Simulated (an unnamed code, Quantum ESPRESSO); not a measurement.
# K(110), 5 layers against a metal electrode, part 3 of 5

Aim: potential against charge for K(110), 5 layers facing a metal electrode, and the capacitance that follows.

Quantum ESPRESSO 7.5; plane-wave DFT, PBE, GBRV ultrasoft pseudopotentials; geometry by the unnamed code with PAW datasets.

So far. Step 2 (Relaxation with the unnamed code):  Held were the atoms numbered 1, 2 and 3; the forces quoted are those on the free ones.

### Step 5. Self-consistent run

File q2.in:

```
&control
  prefix = 'q2'
  outdir = './out'
  pseudo_dir = './pseudo'
  calculation = 'scf'
  tprnfor = .true.
/
&system
  ibrav = 0
  nat = 5
  ntyp = 1
  ecutwfc = 40
  ecutrho = 200
  occupations = 'smearing'
  smearing = 'mv'
  degauss = 0.02
  assume_isolated = 'esm'
  esm_bc = 'bc3'
  tot_charge = 0.0
/
&electrons
  conv_thr = 1e-08
  mixing_beta = 0.4
  electron_maxstep = 120
  mixing_mode = 'local-TF'
  startingpot = 'file'
/
ATOMIC_SPECIES
  K   39.0983  k_pbe_v1.4.uspp.F.UPF
CELL_PARAMETERS angstrom
  3.69816846560000 -2.61500000000000 0.00000000000000
  3.69816846560000 2.61500000000000 0.00000000000000
  0.00000000000000 0.00000000000000 29.79267386240000
ATOMIC_POSITIONS crystal
  K   0.000000000000 0.000000000000 -0.164347012120
  K   0.500000000000 0.500000000000 -0.040216882520
  K   0.000000000000 0.000000000000 0.083913246980
  K   0.500000000000 0.500000000000 0.208043376480
  K   0.000000000000 0.000000000000 0.332173506080
K_POINTS automatic
  6 6 1 0 0 0
```

Launch:

```bash
cp -r out/q1.save out/q2.save
OMP_NUM_THREADS=1 mpirun -n 4 pw.x -nk 2 -in q2.in > q2.out
```

Log:

```text
[banner, memory and clock lines left out]
Program PWSCF v.7.5 starts
[...]
Message from routine setup:
[...]
number of electrons       =        45.00
     number of Kohn-Sham states=           28
     kinetic-energy cutoff     =      40.0000  Ry
     charge density cutoff     =     200.0000  Ry
[...]
number of k points=    13  Marzari-Vanderbilt smearing, width (Ry)=  0.0200
[...]
Dense  grid:   185817 G-vectors     FFT dimensions: (  40,  40, 256)
[...]
The initial density is read from file :
[...]
negative rho (up, down):  8.003E-07 0.000E+00
     Starting wfcs are   40 randomized atomic wfcs
[...]
negative rho (up, down):  7.696E-04 0.000E+00
[...]
estimated scf accuracy    <       2.22166488 Ry
[...]
negative rho (up, down):  1.945E-04 0.000E+00
[...]
estimated scf accuracy    <       0.64998083 Ry
[...]
estimated scf accuracy    <       0.16748222 Ry
[...]
estimated scf accuracy    <       0.03577493 Ry
[...]
estimated scf accuracy    <       0.01243236 Ry
[...]
estimated scf accuracy    <       0.00987198 Ry
[...]
estimated scf accuracy    <       0.00341108 Ry
[...]
estimated scf accuracy    <       0.00235065 Ry
[...]
estimated scf accuracy    <       0.00205372 Ry
[...]
estimated scf accuracy    <       0.00191967 Ry
[...]
estimated scf accuracy    <       0.00198764 Ry
[...]
estimated scf accuracy    <       0.00213727 Ry
[...]
estimated scf accuracy    <       0.00248688 Ry
[...]
estimated scf accuracy    <       0.00116008 Ry
[...]
negative rho (up, down):  1.478E-08 0.000E+00
[...]
estimated scf accuracy    <       0.00018284 Ry
[...]
negative rho (up, down):  3.269E-08 0.000E+00
[...]
estimated scf accuracy    <       0.00006889 Ry
[...]
negative rho (up, down):  8.862E-07 0.000E+00
[...]
estimated scf accuracy    <       0.00006013 Ry
[...]
negative rho (up, down):  1.201E-07 0.000E+00
[...]
estimated scf accuracy    <       0.00001788 Ry
[...]
negative rho (up, down):  4.450E-07 0.000E+00
[...]
estimated scf accuracy    <       0.00000852 Ry
[...]
negative rho (up, down):  2.914E-07 0.000E+00
[...]
estimated scf accuracy    <       0.00000614 Ry
[...]
negative rho (up, down):  5.126E-06 0.000E+00
[...]
estimated scf accuracy    <       0.00000539 Ry
[...]
negative rho (up, down):  4.127E-06 0.000E+00
[...]
estimated scf accuracy    <       0.00000517 Ry
[...]
negative rho (up, down):  5.061E-06 0.000E+00
[...]
estimated scf accuracy    <       0.00000669 Ry
[...]
negative rho (up, down):  1.742E-06 0.000E+00
[...]
estimated scf accuracy    <       0.00000155 Ry
[...]
negative rho (up, down):  1.937E-06 0.000E+00
[...]
estimated scf accuracy    <       0.00000018 Ry
[...]
negative rho (up, down):  2.260E-06 0.000E+00
[...]
estimated scf accuracy    <       0.00000010 Ry
[...]
negative rho (up, down):  2.026E-06 0.000E+00
[...]
estimated scf accuracy    <       0.00000007 Ry
[...]
negative rho (up, down):  2.073E-06 0.000E+00
[...]
estimated scf accuracy    <       0.00000002 Ry
[...]
negative rho (up, down):  2.371E-06 0.000E+00
[...]
the Fermi energy is    -2.3335 ev
!    total energy              =    -284.93008216 Ry
     estimated scf accuracy    <          8.6E-09 Ry
     smearing contrib. (-TS)   =      -0.00329638 Ry
     internal energy E=F+TS    =    -284.92678578 Ry
[...]
one-electron contribution =  -13227.98962966 Ry
     hartree contribution      =    6608.85243815 Ry
     xc contribution           =     -44.81242067 Ry
     ewald contribution        =    6379.02282640 Ry
     convergence has been achieved in  29 iterations
     negative rho (up, down):  2.371E-06 0.000E+00
[...]
Total force =     0.000759     Total SCF correction =     0.000328
[...]
```

Numbers from this step:

* Fermi energy: -2.333 eV
* slope of the potential below: -0.008593 eV/Å
* vacuum line at the lower end of the cell, over the Fermi level: 2.407 eV
* slope of the potential above: 0.01618 eV/Å
* vacuum line at the upper end of the cell, over the Fermi level: 2.338 eV

The run needed 29 iterations to bring the estimated error under 1e-08 Ry.

The electrode's potential over the Fermi level goes from 1.754 to 2.338 eV, the far face's from 2.447 to 2.407 eV.

### Step 6. Ground state: charge 0.029 e

q3.in is the input of step 5 with these lines changed:

```diff
@@ -1,3 +1,3 @@
 &control
-  prefix = 'q2'
+  prefix = 'q3'
   outdir = './out'
@@ -18,3 +18,3 @@
   esm_bc = 'bc3'
-  tot_charge = 0.0
+  tot_charge = 0.029
 /
```

Launch:

```bash
cp -r out/q2.save out/q3.save
OMP_NUM_THREADS=1 mpirun -n 4 pw.x -nk 2 -in q3.in > q3.out
```

Log:

```text
[banner, memory and clock lines left out]
Program PWSCF v.7.5 starts
[...]
Message from routine setup:
[...]
number of electrons       =        44.97
     number of Kohn-Sham states=           27
     kinetic-energy cutoff     =      40.0000  Ry
     charge density cutoff     =     200.0000  Ry
[...]
number of k points=    13  Marzari-Vanderbilt smearing, width (Ry)=  0.0200
[...]
Dense  grid:   185817 G-vectors     FFT dimensions: (  40,  40, 256)
[...]
The initial density is read from file :
[...]
negative rho (up, down):  2.370E-06 0.000E+00
     Starting wfcs are   40 randomized atomic wfcs
[...]
negative rho (up, down):  8.212E-04 0.000E+00
[...]
estimated scf accuracy    <       2.15283222 Ry
[...]
negative rho (up, down):  4.622E-04 0.000E+00
[...]
estimated scf accuracy    <       0.68332160 Ry
[...]
estimated scf accuracy    <       0.13857736 Ry
[...]
estimated scf accuracy    <       0.03120938 Ry
[...]
estimated scf accuracy    <       0.00991031 Ry
[...]
estimated scf accuracy    <       0.00728383 Ry
[...]
estimated scf accuracy    <       0.00210533 Ry
[...]
estimated scf accuracy    <       0.00143227 Ry
[...]
estimated scf accuracy    <       0.00086421 Ry
[...]
estimated scf accuracy    <       0.00100876 Ry
[...]
negative rho (up, down):  1.209E-07 0.000E+00
[...]
estimated scf accuracy    <       0.00078801 Ry
[...]
estimated scf accuracy    <       0.00222514 Ry
[...]
estimated scf accuracy    <       0.00160919 Ry
[...]
negative rho (up, down):  1.010E-08 0.000E+00
[...]
estimated scf accuracy    <       0.00080636 Ry
[...]
negative rho (up, down):  1.352E-06 0.000E+00
[...]
estimated scf accuracy    <       0.00079226 Ry
[...]
negative rho (up, down):  3.801E-07 0.000E+00
[...]
estimated scf accuracy    <       0.00033842 Ry
[...]
negative rho (up, down):  2.071E-06 0.000E+00
[...]
estimated scf accuracy    <       0.00007887 Ry
[...]
negative rho (up, down):  1.629E-07 0.000E+00
[...]
estimated scf accuracy    <       0.00001118 Ry
[...]
negative rho (up, down):  1.181E-07 0.000E+00
[...]
estimated scf accuracy    <       0.00001730 Ry
[...]
negative rho (up, down):  1.913E-07 0.000E+00
[...]
estimated scf accuracy    <       0.00001935 Ry
[...]
negative rho (up, down):  6.277E-08 0.000E+00
[...]
estimated scf accuracy    <       0.00001355 Ry
[...]
negative rho (up, down):  9.812E-08 0.000E+00
[...]
estimated scf accuracy    <       0.00002394 Ry
[...]
negative rho (up, down):  4.703E-06 0.000E+00
[...]
estimated scf accuracy    <       0.00001563 Ry
[...]
negative rho (up, down):  1.183E-05 0.000E+00
[...]
estimated scf accuracy    <       0.00000647 Ry
[...]
negative rho (up, down):  1.365E-05 0.000E+00
[...]
estimated scf accuracy    <       0.00000653 Ry
[...]
negative rho (up, down):  1.512E-05 0.000E+00
[...]
estimated scf accuracy    <       0.00000260 Ry
[...]
negative rho (up, down):  1.252E-05 0.000E+00
[...]
estimated scf accuracy    <       0.00000124 Ry
[...]
negative rho (up, down):  6.485E-06 0.000E+00
[...]
estimated scf accuracy    <       0.00000088 Ry
[...]
negative rho (up, down):  7.801E-06 0.000E+00
[...]
estimated scf accuracy    <       0.00000022 Ry
[...]
negative rho (up, down):  5.857E-06 0.000E+00
[...]
estimated scf accuracy    <       0.00000012 Ry
[...]
negative rho (up, down):  4.839E-06 0.000E+00
[...]
estimated scf accuracy    <       0.00000003 Ry
[...]
negative rho (up, down):  5.141E-06 0.000E+00
[...]
the Fermi energy is    -3.0027 ev
!    total energy              =    -284.92010320 Ry
     estimated scf accuracy    <          9.4E-09 Ry
     smearing contrib. (-TS)   =      -0.00319380 Ry
     internal energy E=F+TS    =    -284.91690940 Ry
[...]
one-electron contribution =  -13225.75682857 Ry
     hartree contribution      =    6606.62356074 Ry
     xc contribution           =     -44.80646797 Ry
     ewald contribution        =    6379.02282640 Ry
     convergence has been achieved in  32 iterations
     negative rho (up, down):  5.141E-06 0.000E+00
[...]
Total force =     0.000617     Total SCF correction =     0.000208
[...]
```

Numbers from this step:

* Fermi energy: -3.003 eV
* slope of the potential below: -0.005246 eV/Å
* vacuum line at the lower end of the cell, over the Fermi level: 2.380 eV
* slope of the potential above: 0.2811 eV/Å
* vacuum line at the upper end of the cell, over the Fermi level: 3.006 eV

The electrode's potential over the Fermi level goes from 2.338 to 3.006 eV, the far face's from 2.407 to 2.380 eV.

### Step 7. Ground state: charge 0.058 e

q4.in is the input of step 6 with these lines changed:

```diff
@@ -1,3 +1,3 @@
 &control
-  prefix = 'q3'
+  prefix = 'q4'
   outdir = './out'
@@ -18,3 +18,3 @@
   esm_bc = 'bc3'
-  tot_charge = 0.029
+  tot_charge = 0.058
 /
```

Launch:

```bash
cp -r out/q3.save out/q4.save
OMP_NUM_THREADS=1 mpirun -n 4 pw.x -nk 2 -in q4.in > q4.out
```

Log:

```text
[banner, memory and clock lines left out]
Program PWSCF v.7.5 starts
[...]
Message from routine setup:
[...]
number of electrons       =        44.94
     number of Kohn-Sham states=           27
     kinetic-energy cutoff     =      40.0000  Ry
     charge density cutoff     =     200.0000  Ry
[...]
number of k points=    13  Marzari-Vanderbilt smearing, width (Ry)=  0.0200
[...]
Dense  grid:   185817 G-vectors     FFT dimensions: (  40,  40, 256)
[...]
The initial density is read from file :
[...]
negative rho (up, down):  5.138E-06 0.000E+00
     Starting wfcs are   40 randomized atomic wfcs
[...]
negative rho (up, down):  8.900E-04 0.000E+00
[...]
estimated scf accuracy    <       2.09449218 Ry
[...]
negative rho (up, down):  7.433E-04 0.000E+00
[...]
estimated scf accuracy    <       0.69907137 Ry
[...]
estimated scf accuracy    <       0.12196337 Ry
[...]
estimated scf accuracy    <       0.02814323 Ry
[...]
estimated scf accuracy    <       0.00808189 Ry
[...]
estimated scf accuracy    <       0.00579048 Ry
[...]
estimated scf accuracy    <       0.00225413 Ry
[...]
estimated scf accuracy    <       0.00143900 Ry
[...]
estimated scf accuracy    <       0.00077818 Ry
[...]
estimated scf accuracy    <       0.00089949 Ry
[...]
estimated scf accuracy    <       0.00088805 Ry
[...]
estimated scf accuracy    <       0.00023419 Ry
[...]
estimated scf accuracy    <       0.00028142 Ry
[...]
negative rho (up, down):  2.119E-07 0.000E+00
[...]
estimated scf accuracy    <       0.00024070 Ry
[...]
negative rho (up, down):  7.679E-06 0.000E+00
[...]
estimated scf accuracy    <       0.00015694 Ry
[...]
negative rho (up, down):  2.726E-07 0.000E+00
[...]
estimated scf accuracy    <       0.00006915 Ry
[...]
negative rho (up, down):  5.340E-08 0.000E+00
[...]
estimated scf accuracy    <       0.00002689 Ry
[...]
negative rho (up, down):  9.814E-08 0.000E+00
[...]
estimated scf accuracy    <       0.00001504 Ry
[...]
negative rho (up, down):  6.877E-07 0.000E+00
[...]
estimated scf accuracy    <       0.00000822 Ry
[...]
negative rho (up, down):  7.995E-07 0.000E+00
[...]
estimated scf accuracy    <       0.00000503 Ry
[...]
negative rho (up, down):  1.226E-06 0.000E+00
[...]
estimated scf accuracy    <       0.00000378 Ry
[...]
negative rho (up, down):  5.250E-07 0.000E+00
[...]
estimated scf accuracy    <       0.00000322 Ry
[...]
negative rho (up, down):  6.402E-07 0.000E+00
[...]
estimated scf accuracy    <       0.00000252 Ry
[...]
negative rho (up, down):  1.264E-06 0.000E+00
[...]
estimated scf accuracy    <       0.00000300 Ry
[...]
negative rho (up, down):  1.998E-06 0.000E+00
[...]
estimated scf accuracy    <       0.00000061 Ry
[...]
negative rho (up, down):  2.715E-06 0.000E+00
[...]
estimated scf accuracy    <       0.00000042 Ry
[...]
negative rho (up, down):  6.224E-06 0.000E+00
[...]
estimated scf accuracy    <       0.00000015 Ry
[...]
negative rho (up, down):  7.102E-06 0.000E+00
[...]
estimated scf accuracy    <       0.00000003 Ry
[...]
negative rho (up, down):  7.007E-06 0.000E+00
[...]
estimated scf accuracy    <       0.00000002 Ry
[...]
negative rho (up, down):  9.047E-06 0.000E+00
[...]
the Fermi energy is    -3.7475 ev
!    total energy              =    -284.91038972 Ry
     estimated scf accuracy    <          9.2E-09 Ry
     smearing contrib. (-TS)   =      -0.00306591 Ry
     internal energy E=F+TS    =    -284.90732381 Ry
[...]
one-electron contribution =  -13223.26953980 Ry
     hartree contribution      =    6604.13954074 Ry
     xc contribution           =     -44.80015114 Ry
     ewald contribution        =    6379.02282640 Ry
     convergence has been achieved in  30 iterations
     negative rho (up, down):  9.047E-06 0.000E+00
[...]
Total force =     0.000651     Total SCF correction =     0.000117
[...]
```

This step gave:

| Quantity | Value |
| --- | --- |
| Fermi energy | -3.748 eV |
| slope of the potential below | -0.003397 eV/Å |
| vacuum line at the lower end of the cell, over the Fermi level | 2.359 eV |
| slope of the potential above | 0.5487 eV/Å |
| vacuum line at the upper end of the cell, over the Fermi level | 3.750 eV |

The electrode's potential over the Fermi level goes from 3.006 to 3.750 eV, the far face's from 2.380 to 2.359 eV.

### Step 8. Self-consistent run: charge 0.116 e

q5.in is the input of step 7 with these lines changed:

```diff
@@ -1,3 +1,3 @@
 &control
-  prefix = 'q4'
+  prefix = 'q5'
   outdir = './out'
@@ -18,3 +18,3 @@
   esm_bc = 'bc3'
-  tot_charge = 0.058
+  tot_charge = 0.116
 /
```

Launch:

```bash
cp -r out/q4.save out/q5.save
OMP_NUM_THREADS=1 mpirun -n 4 pw.x -nk 2 -in q5.in > q5.out
```

Log:

```text
[banner, memory and clock lines left out]
Program PWSCF v.7.5 starts
[...]
Message from routine setup:
[...]
number of electrons       =        44.88
     number of Kohn-Sham states=           27
     kinetic-energy cutoff     =      40.0000  Ry
     charge density cutoff     =     200.0000  Ry
[...]
number of k points=    13  Marzari-Vanderbilt smearing, width (Ry)=  0.0200
[...]
Dense  grid:   185817 G-vectors     FFT dimensions: (  40,  40, 256)
[...]
The initial density is read from file :
[...]
negative rho (up, down):  9.036E-06 0.000E+00
     Starting wfcs are   40 randomized atomic wfcs
[...]
negative rho (up, down):  4.285E-03 0.000E+00
[...]
estimated scf accuracy    <       5.11487153 Ry
[...]
negative rho (up, down):  9.141E-03 0.000E+00
[...]
estimated scf accuracy    <       2.59875345 Ry
[...]
negative rho (up, down):  7.592E-04 0.000E+00
[...]
estimated scf accuracy    <       0.32492757 Ry
[...]
negative rho (up, down):  1.970E-07 0.000E+00
[...]
estimated scf accuracy    <       0.17310985 Ry
[...]
estimated scf accuracy    <       0.05592090 Ry
[...]
estimated scf accuracy    <       0.02817666 Ry
[...]
negative rho (up, down):  7.626E-07 0.000E+00
[...]
estimated scf accuracy    <       0.28104605 Ry
[...]
estimated scf accuracy    <       0.02779169 Ry
[...]
estimated scf accuracy    <       0.05458467 Ry
[...]
estimated scf accuracy    <       0.01457667 Ry
[...]
estimated scf accuracy    <       0.00088690 Ry
[...]
estimated scf accuracy    <       0.00962415 Ry
[...]
estimated scf accuracy    <       0.00104222 Ry
[...]
estimated scf accuracy    <       0.00165683 Ry
[...]
estimated scf accuracy    <       0.00101118 Ry
[...]
estimated scf accuracy    <       0.00380124 Ry
[...]
estimated scf accuracy    <       0.00254948 Ry
[...]
estimated scf accuracy    <       0.00063656 Ry
[...]
negative rho (up, down):  5.262E-07 0.000E+00
[...]
estimated scf accuracy    <       0.00020424 Ry
[...]
negative rho (up, down):  9.992E-05 0.000E+00
[...]
estimated scf accuracy    <       0.00001961 Ry
[...]
negative rho (up, down):  2.347E-08 0.000E+00
[...]
estimated scf accuracy    <       0.00008553 Ry
[...]
negative rho (up, down):  8.467E-08 0.000E+00
[...]
estimated scf accuracy    <       0.00001305 Ry
[...]
negative rho (up, down):  4.535E-06 0.000E+00
[...]
estimated scf accuracy    <       0.00000675 Ry
[...]
negative rho (up, down):  5.928E-06 0.000E+00
[...]
estimated scf accuracy    <       0.00000196 Ry
[...]
negative rho (up, down):  2.181E-05 0.000E+00
[...]
estimated scf accuracy    <       0.00000158 Ry
[...]
negative rho (up, down):  9.795E-06 0.000E+00
[...]
estimated scf accuracy    <       0.00000313 Ry
[...]
negative rho (up, down):  2.966E-05 0.000E+00
[...]
estimated scf accuracy    <       0.00000293 Ry
[...]
negative rho (up, down):  3.001E-05 0.000E+00
[...]
estimated scf accuracy    <       0.00000007 Ry
[...]
negative rho (up, down):  2.594E-05 0.000E+00
[...]
estimated scf accuracy    <       0.00000017 Ry
[...]
negative rho (up, down):  2.050E-05 0.000E+00
[...]
estimated scf accuracy    <       0.00000008 Ry
[...]
negative rho (up, down):  1.926E-05 0.000E+00
[...]
the Fermi energy is    -5.4281 ev
!    total energy              =    -284.88861257 Ry
     estimated scf accuracy    <          8.1E-09 Ry
     smearing contrib. (-TS)   =      -0.00274731 Ry
     internal energy E=F+TS    =    -284.88586526 Ry
[...]
one-electron contribution =  -13217.69033018 Ry
     hartree contribution      =    6598.56789288 Ry
     xc contribution           =     -44.78625435 Ry
     ewald contribution        =    6379.02282640 Ry
     convergence has been achieved in  31 iterations
     negative rho (up, down):  1.926E-05 0.000E+00
[...]
Total force =     0.002401     Total SCF correction =     0.000179
[...]
```

Read from the output:

| Property | Result |
| --- | --- |
| Fermi energy | -5.428 eV |
| vacuum line at the lower end of the cell, over the Fermi level | 2.342 eV |
| slope of the potential above | 1.088 eV/Å |
| vacuum line at the upper end of the cell, over the Fermi level | 5.430 eV |

The electrode's potential over the Fermi level goes from 3.750 to 5.430 eV, the far face's from 2.359 to 2.342 eV.

Gauss's law asks for a slope of 180.95 q/A = 1.085 eV/Å in the gap; the run gives 1.088.

Each curve counts from the Fermi level of its own run.

The potential energy (potential at -0.029 e) oscillates, so the rows of the table below give means over windows of 3.72 Å about each position, cut where the curve ends. Its maxima inside the range that stand out by 2 % of the span (Å: eV): -3.0: 1.79, 0.7: 1.79, 4.3: 1.79, 8.0: 1.78, 12.9: 2.13. Its minima: -4.9: -7.94, -1.2: -7.83, 2.4: -7.75, 6.2: -7.83, 9.9: -7.93.

The runs together. Potential energy against z; means over each step:

```
 z (Å)  potential at -0.029 e (eV)  potential at 0 e (eV)  potential at 0.029 e (eV)  potential at 0.058 e (eV)  potential at 0.116 e (eV)
-13.04                        2.43                   2.40                       2.38                       2.36                       2.34
 -9.32                        2.34                   2.33                       2.32                       2.31                       2.30
 -5.60                       -1.28                  -1.27                      -1.27                      -1.28                      -1.28
 -1.88                       -1.24                  -1.23                      -1.24                      -1.24                      -1.24
  1.84                       -1.22                  -1.22                      -1.22                      -1.22                      -1.22
  5.56                       -1.23                  -1.23                      -1.23                      -1.24                      -1.24
  9.28                       -1.31                  -1.31                      -1.32                      -1.33                      -1.35
 13.00                        1.90                   2.06                       2.27                       2.54                       3.24
```

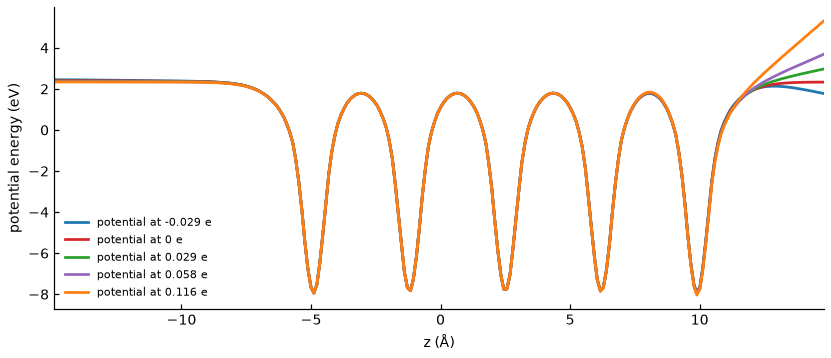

Potential energy against z.

(Part 3 of 5 ends here.)

[Logs are printed without paths, hosts, clocks, repeated set-up lines and the standing remarks that a program may print on its own settings, such as how far it seeks lower states.]

[Hosts, paths, dates, database ids (printed as entryN), source tags and the programs' standing remarks are cut or masked in the printed files.]

[Maps of the electrostatic potential energy from the unnamed code leave out the sawtooth potential of an applied field or a dipole correction, so their vacuum need not be flat; planar profiles and work functions include it.]
